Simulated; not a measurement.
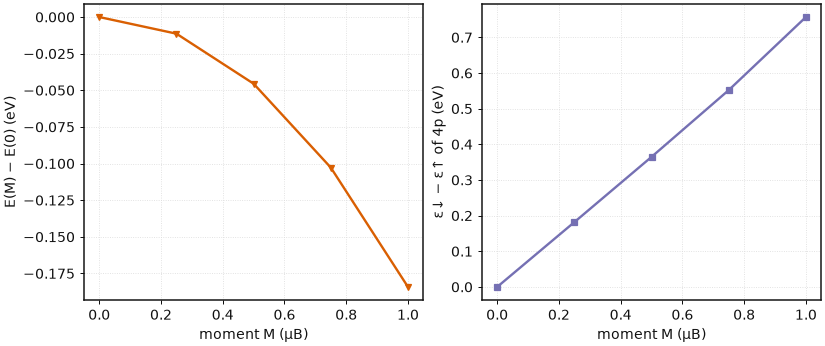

For Ga in [Ar] 3d10 4s2 4p1, the spin moment of the 4p shell is fixed at a series of values. All numbers are computed, not measured: non-relativistic Kohn-Sham, PBE, spin-polarised, spherical densities, point nucleus (the in-house radial solver). The plot shows the energy and the exchange splitting.

**What is the spin-polarisation energy, and which exchange integral follows?**

The energy falls with the moment, to −0.184 eV at M = 1 μB, the largest moment run; with one electron or hole in the shell the exact energy would hardly depend on M, so most of the fall is the functional's fractional-spin error. A fit E = −I M²/4 gives an exchange integral I of about 0.73 eV, and the exchange splitting grows nearly in proportion to M, to 0.757 eV (0.76 eV per μB).

Run times: 5 timed runs behind this took 0.23 to 0.25 s of wall time each (median 0.24 s), on one thread (processor not recorded).
